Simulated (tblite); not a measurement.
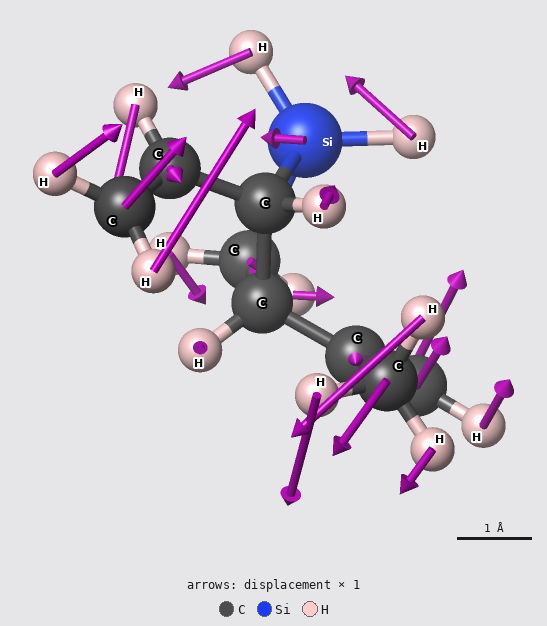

A relaxation of C₈H₁₄Si. The starting structure is drawn; purple arrows show the displacements, at their true length. The two geometries are superimposed by the best rigid fit.

Style: ball-and-stick. Shown from a free direction.

Method: GFN2-xTB geometry optimisation, gas phase (tblite 0.8.0). 

Q: What happened in the run?

A: The energy falls by 17.3 kcal/mol in 207 geometry steps. The atom that moves furthest after the best rigid fit is an H atom (2.61 Å). By element the largest moves are H 2.61 Å, C 1.34 Å, Si 0.68 Å. Some distances before and after: C–Si 1.870 → 1.928 Å, C–C 1.494 → 1.551 Å, C–H 1.130 → 1.090 Å, C–C 1.471 → 1.501 Å. Bond angles that change, for instance: C–C–C 128.7° → 121.9°, C–C–C 115.4° → 122.2°, H–Si–H 117.6° → 111.2°. Among other motions, torsion angles change about C–C by about 70°, C–C by about 60°, C–C by about 30°. Cost: 6.1 s on 1 thread of Intel(R) Xeon(R) Processor @ 2.50GHz (shared host).
